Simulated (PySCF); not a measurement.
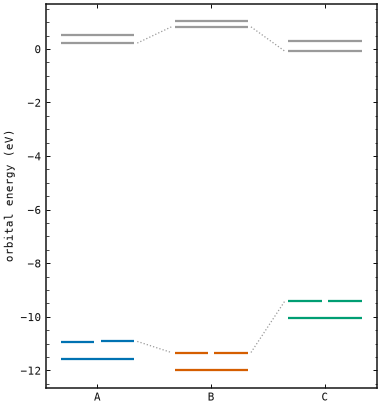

Frontier orbital energies of C₃H₆F₂ (1,3-difluoropropane), SMILES FCCCF at one geometry, aug-cc-pVTZ, PySCF 2.14.0, at a PBE0-D3(BJ)/def2-TZVP geometry (no frequency check). Empty levels are grey, levels within 0.1 eV stand side by side; all columns show the same few orbitals around the gap. Dotted lines join the HOMOs and the LUMOs.

> The columns come from CAM-B3LYP, PBE0 and ωB97X-D. Which is which?

A: CAM-B3LYP (HOMO −10.92, LUMO 0.22, separation 11.14 eV)
B: ωB97X-D (HOMO −11.33, LUMO 0.82, separation 12.16 eV)
C: PBE0 (HOMO −9.40, LUMO −0.09, separation 9.30 eV)

Caveats, for all or some of the runs: empty levels above zero depend strongly on the basis; one conformer of a flexible molecule.

Timing: 3 timed runs behind this (inputs of 11 atoms) needed 86 s to 5.6 min of wall time each, on one thread of AMD EPYC 7R43. The hosts were shared, so the times are rough.
